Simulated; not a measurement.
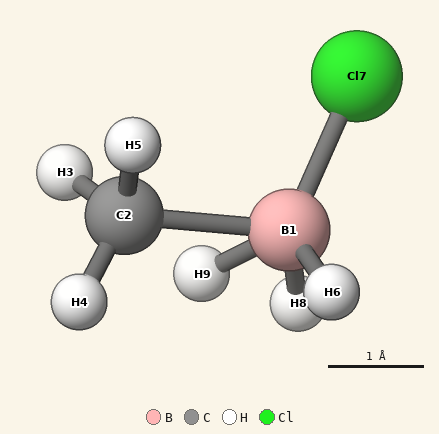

The input geometry (ball-and-stick view, seen at a tilt; atoms are numbered from 1 in the order of the input).

# Run report: CH$_{6}$BCl, molecular dynamics (part 1 of 2)

System: CH$_{6}$BCl.
Method: RKS B3LYP-D4/def2-SVP.

It belongs to a series of runs on one base structure; here: dynamics from the highest image of the converged band. Figures and captions count atoms from 1; the log counts them from 0 in places.

## The input
```yaml
crystal:
  periodic: [false, false, false]
  atoms:
    - { symbol: B, position_ang: [-0.029735, -0.35951, 0.181914] }
    - { symbol: C, position_ang: [-0.040155, -0.029834, 1.915918] }
    - { symbol: H, position_ang: [-0.925587, -0.325466, 2.500994] }
    - { symbol: H, position_ang: [0.880504, -0.325053, 2.43909] }
    - { symbol: H, position_ang: [-0.068026, 1.06407, 1.821576] }
    - { symbol: H, position_ang: [1.074858, -0.105805, -0.212274] }
    - { symbol: Cl, position_ang: [-1.491807, 0.376835, -0.610435] }
    - { symbol: H, position_ang: [-0.116999, -1.649201, 0.084973] }
    - { symbol: H, position_ang: [-0.213654, -1.218035, 1.096146] }
basis:
  gaussian: { orbitals: def2-SVP }
hamiltonian:
  xc: b3lyp
  dispersion: d4
md:
  timestep: 0.5
  n_steps: 109
  ensemble: nve
  temperature: 300.0
  initial_velocities: maxwell_boltzmann
  seed: 7541
```

Run on 1 thread of AMD EPYC 7571, 32 GiB of memory available, shared host.

Launched with:
```bash
dft run input.yaml --threads 1 --pin off --max-ram 2048MiB --backend cpu --events-out ev --progress --plain --runs-dir out
```

## The program's output
```
Engine: dft, x86_64-unknown-linux-gnu
Functional definition: B3LYP
  parameter a0 = 0.2
  parameter ax = 0.72
  parameter ac = 0.81
  exchange = (1 - a0 - ax)*slater_x + ax*b88_x + a0*exact_x
  correlation = (1 - ac)*vwn_rpa_c + ac*lyp_c
827 factors; integrals over basis functions are off by at most 5.0e-4 eV
mean field evaluation 1: about -14324.1934 eV, gradient 4.0e1 eV
mean field evaluation 2: about -14321.8162 eV, gradient 4.9e1 eV
mean field evaluation 4: about -14328.3696 eV, gradient 9.6e-1 eV
mean field evaluation 8: about -14328.3934 eV, gradient 3.0e-2 eV
mean field -14328.39339234 eV, -526.5587450347 hartree, gradient 3.2e-5 eV, S^2 0.000000; 0 other end points of the search recorded, 0 dependent functions left out
the calculation of the forces begins
reference -14328.39360628 eV, -526.5587528968 hartree; 17, 17 occupied and 59, 59 virtual orbitals, 827 factors
md step     0: t =     0.00 fs  T =   300.0 K  F+E_penalty+E_count = -14328.61315961 eV  E_kin = 0.271446 eV  conserved = -14328.34171361 eV  (24 SCF iters)
these checks for a lower state are left out or cut short: starts, cluster_reference, orbital_swaps, neighbouring_geometries, increment
827 factors; integrals over basis functions are off by at most 5.0e-4 eV
mean field evaluation 16: about -14328.3668 eV, gradient 2.4e-3 eV
mean field -14328.38796143 eV, -526.5585454523 hartree, gradient 1.4e-5 eV, S^2 0.000000; 0 other end points of the search recorded, 0 dependent functions left out
the calculation of the forces begins
reference -14328.38817535 eV, -526.5585533136 hartree; 17, 17 occupied and 59, 59 virtual orbitals, 827 factors
md step     1: t =     0.50 fs  T =   293.9 K  F+E_penalty+E_count = -14328.60757904 eV  E_kin = 0.265928 eV  conserved = -14328.34165151 eV  (28 SCF iters, 3 dispersion substeps)
[... from here on the SCF iterations and repeated set-up lines of each step are left out, up to the last step ...]
md step     2: t =     1.00 fs  T =   276.6 K  F+E_penalty+E_count = -14328.59179864 eV  E_kin = 0.250310 eV  conserved = -14328.34148839 eV  (28 SCF iters, 3 dispersion substeps)
md step     3: t =     1.50 fs  T =   251.0 K  F+E_penalty+E_count = -14328.56837670 eV  E_kin = 0.227111 eV  conserved = -14328.34126555 eV  (28 SCF iters, 3 dispersion substeps)
md step     4: t =     2.00 fs  T =   220.8 K  F+E_penalty+E_count = -14328.54082864 eV  E_kin = 0.199799 eV  conserved = -14328.34102992 eV  (28 SCF iters, 3 dispersion substeps)
md step     5: t =     2.50 fs  T =   190.2 K  F+E_penalty+E_count = -14328.51288766 eV  E_kin = 0.172064 eV  conserved = -14328.34082323 eV  (29 SCF iters, 3 dispersion substeps)
md step     6: t =     3.00 fs  T =   162.6 K  F+E_penalty+E_count = -14328.48783781 eV  E_kin = 0.147162 eV  conserved = -14328.34067558 eV  (23 SCF iters, 3 dispersion substeps)
md step     7: t =     3.50 fs  T =   140.8 K  F+E_penalty+E_count = -14328.46803077 eV  E_kin = 0.127429 eV  conserved = -14328.34060197 eV  (23 SCF iters, 3 dispersion substeps)
md step     8: t =     4.00 fs  T =   126.0 K  F+E_penalty+E_count = -14328.45463956 eV  E_kin = 0.114037 eV  conserved = -14328.34060282 eV  (22 SCF iters, 3 dispersion substeps)
md step     9: t =     4.50 fs  T =   118.2 K  F+E_penalty+E_count = -14328.44764957 eV  E_kin = 0.106983 eV  conserved = -14328.34066617 eV  (22 SCF iters, 3 dispersion substeps)
md step    10: t =     5.00 fs  T =   116.4 K  F+E_penalty+E_count = -14328.44605376 eV  E_kin = 0.105283 eV  conserved = -14328.34077057 eV  (22 SCF iters, 3 dispersion substeps)
md step    11: t =     5.50 fs  T =   118.6 K  F+E_penalty+E_count = -14328.44820031 eV  E_kin = 0.107311 eV  conserved = -14328.34088955 eV  (23 SCF iters, 3 dispersion substeps)
md step    12: t =     6.00 fs  T =   122.9 K  F+E_penalty+E_count = -14328.45222390 eV  E_kin = 0.111228 eV  conserved = -14328.34099593 eV  (23 SCF iters, 3 dispersion substeps)
md step    13: t =     6.50 fs  T =   127.6 K  F+E_penalty+E_count = -14328.45648349 eV  E_kin = 0.115416 eV  conserved = -14328.34106733 eV  (24 SCF iters, 3 dispersion substeps)
md step    14: t =     7.00 fs  T =   131.3 K  F+E_penalty+E_count = -14328.45992051 eV  E_kin = 0.118830 eV  conserved = -14328.34109080 eV  (28 SCF iters, 3 dispersion substeps)
md step    15: t =     7.50 fs  T =   133.9 K  F+E_penalty+E_count = -14328.46226049 eV  E_kin = 0.121195 eV  conserved = -14328.34106596 eV  (28 SCF iters, 3 dispersion substeps)
md step    16: t =     8.00 fs  T =   135.9 K  F+E_penalty+E_count = -14328.46401308 eV  E_kin = 0.123008 eV  conserved = -14328.34100464 eV  (28 SCF iters, 3 dispersion substeps)
md step    17: t =     8.50 fs  T =   138.5 K  F+E_penalty+E_count = -14328.46628185 eV  E_kin = 0.125356 eV  conserved = -14328.34092635 eV  (28 SCF iters, 3 dispersion substeps)
md step    18: t =     9.00 fs  T =   143.2 K  F+E_penalty+E_count = -14328.47045541 eV  E_kin = 0.129603 eV  conserved = -14328.34085204 eV  (25 SCF iters, 3 dispersion substeps)
md step    19: t =     9.50 fs  T =   151.5 K  F+E_penalty+E_count = -14328.47787999 eV  E_kin = 0.137082 eV  conserved = -14328.34079823 eV  (27 SCF iters, 3 dispersion substeps)
md step    20: t =    10.00 fs  T =   164.5 K  F+E_penalty+E_count = -14328.48959735 eV  E_kin = 0.148823 eV  conserved = -14328.34077399 eV  (28 SCF iters, 3 dispersion substeps)
md step    21: t =    10.50 fs  T =   182.8 K  F+E_penalty+E_count = -14328.50619101 eV  E_kin = 0.165411 eV  conserved = -14328.34077997 eV  (28 SCF iters, 3 dispersion substeps)
md step    22: t =    11.00 fs  T =   206.6 K  F+E_penalty+E_count = -14328.52775928 eV  E_kin = 0.186949 eV  conserved = -14328.34081004 eV  (28 SCF iters, 3 dispersion substeps)
md step    23: t =    11.50 fs  T =   235.6 K  F+E_penalty+E_count = -14328.55400074 eV  E_kin = 0.213147 eV  conserved = -14328.34085413 eV  (28 SCF iters, 3 dispersion substeps)
md step    24: t =    12.00 fs  T =   269.1 K  F+E_penalty+E_count = -14328.58435142 eV  E_kin = 0.243447 eV  conserved = -14328.34090462 eV  (28 SCF iters, 3 dispersion substeps)
md step    25: t =    12.50 fs  T =   306.3 K  F+E_penalty+E_count = -14328.61808162 eV  E_kin = 0.277121 eV  conserved = -14328.34096066 eV  (28 SCF iters, 3 dispersion substeps)
md step    26: t =    13.00 fs  T =   346.2 K  F+E_penalty+E_count = -14328.65430024 eV  E_kin = 0.313274 eV  conserved = -14328.34102579 eV  (28 SCF iters, 3 dispersion substeps)
md step    27: t =    13.50 fs  T =   387.7 K  F+E_penalty+E_count = -14328.69190922 eV  E_kin = 0.350809 eV  conserved = -14328.34110000 eV  (28 SCF iters, 3 dispersion substeps)
md step    28: t =    14.00 fs  T =   429.3 K  F+E_penalty+E_count = -14328.72963267 eV  E_kin = 0.388461 eV  conserved = -14328.34117158 eV  (28 SCF iters, 3 dispersion substeps)
md step    29: t =    14.50 fs  T =   469.7 K  F+E_penalty+E_count = -14328.76622974 eV  E_kin = 0.425011 eV  conserved = -14328.34121840 eV  (27 SCF iters, 3 dispersion substeps)
md step    30: t =    15.00 fs  T =   508.0 K  F+E_penalty+E_count = -14328.80087743 eV  E_kin = 0.459659 eV  conserved = -14328.34121828 eV  (28 SCF iters, 3 dispersion substeps)
md step    31: t =    15.50 fs  T =   544.4 K  F+E_penalty+E_count = -14328.83370848 eV  E_kin = 0.492552 eV  conserved = -14328.34115670 eV  (28 SCF iters, 3 dispersion substeps)
md step    32: t =    16.00 fs  T =   580.7 K  F+E_penalty+E_count = -14328.86647043 eV  E_kin = 0.525387 eV  conserved = -14328.34108377 eV  (28 SCF iters, 3 dispersion substeps)
md step    33: t =    16.50 fs  T =   616.8 K  F+E_penalty+E_count = -14328.89910835 eV  E_kin = 0.558126 eV  conserved = -14328.34098204 eV  (27 SCF iters, 3 dispersion substeps)
md step    34: t =    17.00 fs  T =   653.4 K  F+E_penalty+E_count = -14328.93212480 eV  E_kin = 0.591249 eV  conserved = -14328.34087546 eV  (27 SCF iters, 3 dispersion substeps)
md step    35: t =    17.50 fs  T =   693.1 K  F+E_penalty+E_count = -14328.96801070 eV  E_kin = 0.627176 eV  conserved = -14328.34083515 eV  (27 SCF iters, 3 dispersion substeps)
md step    36: t =    18.00 fs  T =   736.8 K  F+E_penalty+E_count = -14329.00755642 eV  E_kin = 0.666675 eV  conserved = -14328.34088189 eV  (27 SCF iters, 3 dispersion substeps)
md step    37: t =    18.50 fs  T =   783.6 K  F+E_penalty+E_count = -14329.05006491 eV  E_kin = 0.709037 eV  conserved = -14328.34102814 eV  (26 SCF iters, 3 dispersion substeps)
md step    38: t =    19.00 fs  T =   831.2 K  F+E_penalty+E_count = -14329.09336045 eV  E_kin = 0.752108 eV  conserved = -14328.34125259 eV  (27 SCF iters, 3 dispersion substeps)
md step    39: t =    19.50 fs  T =   876.0 K  F+E_penalty+E_count = -14329.13413146 eV  E_kin = 0.792656 eV  conserved = -14328.34147531 eV  (27 SCF iters, 3 dispersion substeps)
md step    40: t =    20.00 fs  T =   914.6 K  F+E_penalty+E_count = -14329.16913381 eV  E_kin = 0.827564 eV  conserved = -14328.34156996 eV  (27 SCF iters, 3 dispersion substeps)
md step    41: t =    20.50 fs  T =   945.6 K  F+E_penalty+E_count = -14329.19705078 eV  E_kin = 0.855603 eV  conserved = -14328.34144745 eV  (27 SCF iters, 3 dispersion substeps)
md step    42: t =    21.00 fs  T =   971.0 K  F+E_penalty+E_count = -14329.21971502 eV  E_kin = 0.878544 eV  conserved = -14328.34117095 eV  (27 SCF iters, 3 dispersion substeps)
md step    43: t =    21.50 fs  T =   994.8 K  F+E_penalty+E_count = -14329.24107189 eV  E_kin = 0.900103 eV  conserved = -14328.34096919 eV  (27 SCF iters, 3 dispersion substeps)
md step    44: t =    22.00 fs  T =  1019.9 K  F+E_penalty+E_count = -14329.26388577 eV  E_kin = 0.922843 eV  conserved = -14328.34104313 eV  (27 SCF iters, 3 dispersion substeps)
md step    45: t =    22.50 fs  T =  1045.1 K  F+E_penalty+E_count = -14329.28695350 eV  E_kin = 0.945604 eV  conserved = -14328.34134979 eV  (27 SCF iters, 3 dispersion substeps)
md step    46: t =    23.00 fs  T =  1065.6 K  F+E_penalty+E_count = -14329.30579137 eV  E_kin = 0.964150 eV  conserved = -14328.34164138 eV  (27 SCF iters, 3 dispersion substeps)
md step    47: t =    23.50 fs  T =  1077.0 K  F+E_penalty+E_count = -14329.31622980 eV  E_kin = 0.974520 eV  conserved = -14328.34171022 eV  (27 SCF iters, 3 dispersion substeps)
md step    48: t =    24.00 fs  T =  1078.6 K  F+E_penalty+E_count = -14329.31749641 eV  E_kin = 0.975959 eV  conserved = -14328.34153729 eV  (27 SCF iters, 3 dispersion substeps)
md step    49: t =    24.50 fs  T =  1073.5 K  F+E_penalty+E_count = -14329.31254491 eV  E_kin = 0.971301 eV  conserved = -14328.34124412 eV  (27 SCF iters, 3 dispersion substeps)
md step    50: t =    25.00 fs  T =  1066.7 K  F+E_penalty+E_count = -14329.30617874 eV  E_kin = 0.965207 eV  conserved = -14328.34097180 eV  (27 SCF iters, 3 dispersion substeps)
md step    51: t =    25.50 fs  T =  1063.2 K  F+E_penalty+E_count = -14329.30282103 eV  E_kin = 0.962012 eV  conserved = -14328.34080951 eV  (27 SCF iters, 3 dispersion substeps)
md step    52: t =    26.00 fs  T =  1065.8 K  F+E_penalty+E_count = -14329.30518498 eV  E_kin = 0.964390 eV  conserved = -14328.34079459 eV  (28 SCF iters, 3 dispersion substeps)
md step    53: t =    26.50 fs  T =  1075.2 K  F+E_penalty+E_count = -14329.31375836 eV  E_kin = 0.972827 eV  conserved = -14328.34093142 eV  (28 SCF iters, 3 dispersion substeps)
md step    54: t =    27.00 fs  T =  1089.2 K  F+E_penalty+E_count = -14329.32665753 eV  E_kin = 0.985485 eV  conserved = -14328.34117217 eV  (28 SCF iters, 3 dispersion substeps)
md step    55: t =    27.50 fs  T =  1104.0 K  F+E_penalty+E_count = -14329.34027544 eV  E_kin = 0.998889 eV  conserved = -14328.34138603 eV  (28 SCF iters, 3 dispersion substeps)
md step    56: t =    28.00 fs  T =  1116.2 K  F+E_penalty+E_count = -14329.35134534 eV  E_kin = 1.009951 eV  conserved = -14328.34139452 eV  (28 SCF iters, 3 dispersion substeps)
md step    57: t =    28.50 fs  T =  1125.8 K  F+E_penalty+E_count = -14329.35970975 eV  E_kin = 1.018605 eV  conserved = -14328.34110515 eV  (26 SCF iters, 3 dispersion substeps)
md step    58: t =    29.00 fs  T =  1137.2 K  F+E_penalty+E_count = -14329.36961022 eV  E_kin = 1.028942 eV  conserved = -14328.34066847 eV  (27 SCF iters, 3 dispersion substeps)
md step    59: t =    29.50 fs  T =  1157.0 K  F+E_penalty+E_count = -14329.38734714 eV  E_kin = 1.046903 eV  conserved = -14328.34044449 eV  (28 SCF iters, 3 dispersion substeps)
md step    60: t =    30.00 fs  T =  1188.5 K  F+E_penalty+E_count = -14329.41605228 eV  E_kin = 1.075370 eV  conserved = -14328.34068274 eV  (28 SCF iters, 3 dispersion substeps)
md step    61: t =    30.50 fs  T =  1227.8 K  F+E_penalty+E_count = -14329.45216738 eV  E_kin = 1.110921 eV  conserved = -14328.34124656 eV  (28 SCF iters, 3 dispersion substeps)
md step    62: t =    31.00 fs  T =  1266.1 K  F+E_penalty+E_count = -14329.48739345 eV  E_kin = 1.145633 eV  conserved = -14328.34176095 eV  (28 SCF iters, 3 dispersion substeps)
md step    63: t =    31.50 fs  T =  1295.4 K  F+E_penalty+E_count = -14329.51409668 eV  E_kin = 1.172125 eV  conserved = -14328.34197191 eV  (28 SCF iters, 3 dispersion substeps)
md step    64: t =    32.00 fs  T =  1312.2 K  F+E_penalty+E_count = -14329.52914278 eV  E_kin = 1.187261 eV  conserved = -14328.34188175 eV  (28 SCF iters, 3 dispersion substeps)
md step    65: t =    32.50 fs  T =  1317.8 K  F+E_penalty+E_count = -14329.53397235 eV  E_kin = 1.192331 eV  conserved = -14328.34164135 eV  (28 SCF iters, 3 dispersion substeps)
md step    66: t =    33.00 fs  T =  1316.2 K  F+E_penalty+E_count = -14329.53231852 eV  E_kin = 1.190915 eV  conserved = -14328.34140351 eV  (28 SCF iters, 3 dispersion substeps)
md step    67: t =    33.50 fs  T =  1311.4 K  F+E_penalty+E_count = -14329.52780102 eV  E_kin = 1.186537 eV  conserved = -14328.34126380 eV  (28 SCF iters, 3 dispersion substeps)
md step    68: t =    34.00 fs  T =  1305.5 K  F+E_penalty+E_count = -14329.52248430 eV  E_kin = 1.181217 eV  conserved = -14328.34126726 eV  (28 SCF iters, 3 dispersion substeps)
md step    69: t =    34.50 fs  T =  1298.4 K  F+E_penalty+E_count = -14329.51621366 eV  E_kin = 1.174802 eV  conserved = -14328.34141153 eV  (27 SCF iters, 3 dispersion substeps)
md step    70: t =    35.00 fs  T =  1287.5 K  F+E_penalty+E_count = -14329.50660129 eV  E_kin = 1.164984 eV  conserved = -14328.34161690 eV  (28 SCF iters, 3 dispersion substeps)
md step    71: t =    35.50 fs  T =  1269.4 K  F+E_penalty+E_count = -14329.49025574 eV  E_kin = 1.148536 eV  conserved = -14328.34172019 eV  (28 SCF iters, 3 dispersion substeps)
md step    72: t =    36.00 fs  T =  1242.0 K  F+E_penalty+E_count = -14329.46535399 eV  E_kin = 1.123794 eV  conserved = -14328.34155995 eV  (28 SCF iters, 3 dispersion substeps)
md step    73: t =    36.50 fs  T =  1207.9 K  F+E_penalty+E_count = -14329.43406398 eV  E_kin = 1.092920 eV  conserved = -14328.34114367 eV  (28 SCF iters, 3 dispersion substeps)
md step    74: t =    37.00 fs  T =  1173.3 K  F+E_penalty+E_count = -14329.40232017 eV  E_kin = 1.061582 eV  conserved = -14328.34073838 eV  (28 SCF iters, 3 dispersion substeps)
md step    75: t =    37.50 fs  T =  1144.1 K  F+E_penalty+E_count = -14329.37588638 eV  E_kin = 1.035212 eV  conserved = -14328.34067430 eV  (28 SCF iters, 3 dispersion substeps)
md step    76: t =    38.00 fs  T =  1121.4 K  F+E_penalty+E_count = -14329.35568542 eV  E_kin = 1.014701 eV  conserved = -14328.34098452 eV  (25 SCF iters, 3 dispersion substeps)
md step    77: t =    38.50 fs  T =  1100.8 K  F+E_penalty+E_count = -14329.33735559 eV  E_kin = 0.996001 eV  conserved = -14328.34135499 eV  (28 SCF iters, 3 dispersion substeps)
md step    78: t =    39.00 fs  T =  1076.7 K  F+E_penalty+E_count = -14329.31570953 eV  E_kin = 0.974250 eV  conserved = -14328.34145917 eV  (28 SCF iters, 3 dispersion substeps)
md step    79: t =    39.50 fs  T =  1048.0 K  F+E_penalty+E_count = -14329.28949597 eV  E_kin = 0.948268 eV  conserved = -14328.34122810 eV  (28 SCF iters, 3 dispersion substeps)
md step    80: t =    40.00 fs  T =  1018.7 K  F+E_penalty+E_count = -14329.26251856 eV  E_kin = 0.921702 eV  conserved = -14328.34081696 eV  (23 SCF iters, 3 dispersion substeps)
md step    81: t =    40.50 fs  T =   995.7 K  F+E_penalty+E_count = -14329.24133831 eV  E_kin = 0.900902 eV  conserved = -14328.34043607 eV  (23 SCF iters, 3 dispersion substeps)
md step    82: t =    41.00 fs  T =   985.6 K  F+E_penalty+E_count = -14329.23199443 eV  E_kin = 0.891758 eV  conserved = -14328.34023600 eV  (23 SCF iters, 3 dispersion substeps)
md step    83: t =    41.50 fs  T =   991.8 K  F+E_penalty+E_count = -14329.23764063 eV  E_kin = 0.897360 eV  conserved = -14328.34028097 eV  (23 SCF iters, 3 dispersion substeps)
md step    84: t =    42.00 fs  T =  1013.5 K  F+E_penalty+E_count = -14329.25756077 eV  E_kin = 0.917003 eV  conserved = -14328.34055801 eV  (24 SCF iters, 3 dispersion substeps)
md step    85: t =    42.50 fs  T =  1045.9 K  F+E_penalty+E_count = -14329.28734218 eV  E_kin = 0.946369 eV  conserved = -14328.34097272 eV  (24 SCF iters, 3 dispersion substeps)
md step    86: t =    43.00 fs  T =  1082.0 K  F+E_penalty+E_count = -14329.32033153 eV  E_kin = 0.978985 eV  conserved = -14328.34134659 eV  (23 SCF iters, 3 dispersion substeps)
md step    87: t =    43.50 fs  T =  1115.2 K  F+E_penalty+E_count = -14329.35048111 eV  E_kin = 1.009013 eV  conserved = -14328.34146808 eV  (28 SCF iters, 3 dispersion substeps)
md step    88: t =    44.00 fs  T =  1143.2 K  F+E_penalty+E_count = -14329.37560231 eV  E_kin = 1.034362 eV  conserved = -14328.34124077 eV  (28 SCF iters, 3 dispersion substeps)
md step    89: t =    44.50 fs  T =  1169.2 K  F+E_penalty+E_count = -14329.39871715 eV  E_kin = 1.057881 eV  conserved = -14328.34083649 eV  (28 SCF iters, 3 dispersion substeps)
```

Timing: the B3LYP-D4/def2-SVP dynamics run behind this (9 atoms in its input) took 9.4 min of wall time on one thread of AMD EPYC 7571. The machine was shared with other jobs. The program was a development build.
